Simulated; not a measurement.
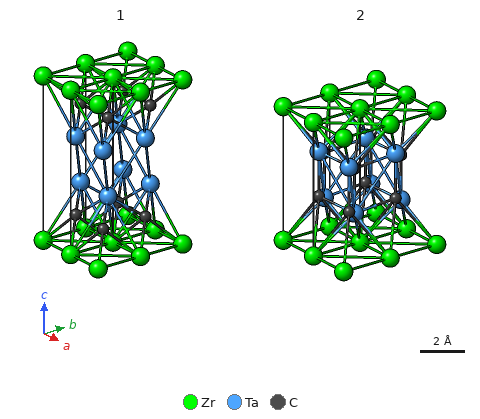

Two geometries of crystalline ZrTa2C2 (a generated structure, set up in P-3m1) (coarse preliminary run), drawn at one scale. One is the start of a relaxation, the other its converged end. The picture is a ball-and-stick view of the cell of the calculation, repeated 2 × 2 × 1 with one cell outlined, seen slightly off an axis.

Method: DFT PBE, scalar-relativistic, plane waves, PAW. Set-up: plane-wave cutoff 420 eV; k-point mesh 6 × 6 × 4; occupations gaussian; smearing width 0.1 eV; no spin polarisation; cell and atoms relaxed; force threshold 0.04 eV/Å; at most 70 steps.

Question: Which geometry has the lower energy?

Answer: Structure 1 is the relaxed one. The largest moves relative to the cell, 1.43 Å, are those of C atoms. Largest moves by element: C 1.43 Å, Ta 0.33 Å. Zr stays in place. Cell: a = b 3.528 → 3.207 Å (−9.1 %), c 6.255 → 7.693 Å (+23.0 %). Volume +1.6 %. Near-neighbour distances that change, for instance: C–Ta 2.092 → 3.675 Å, C–Zr 3.105 → 2.351 Å, Ta–Zr 2.731 → 3.166 Å, Ta–Ta 3.528 → 3.207 Å. Near contacts open: C–Ta (2.09 → 3.67 Å). Bond angles that change, for instance: Zr–C–Ta 116.6° → 173.1°, Zr–C–Ta 59.6° → 89.0°, Ta–C–Ta 114.0° → 95.6°. The space group stays P-3m1 (No. 164). The energy falls by 7.375 eV per cell of the calculation in 13 accepted moves (15 points after the start). Largest force component: 3.8 eV/Å at the start, 0.0041 eV/Å at the end. Pressure: 28.91 GPa at the start and 0.04 GPa at the end. At 2 points the geometry stayed and the basis and grid were re-selected for the new cell (energy shift of 59.6 meV per cell of the calculation at most each time).

The PBE cell relaxation behind this (5 atoms in its input) took 41 s on one thread of Arm Neoverse V2, with a peak memory of 0.37 GiB. The command was `dft run input.yaml --threads 1 --pin off --max-ram 2560MiB --backend cpu --events-out ev --progress --plain --runs-dir out`. The host was shared, and the program was a development build.
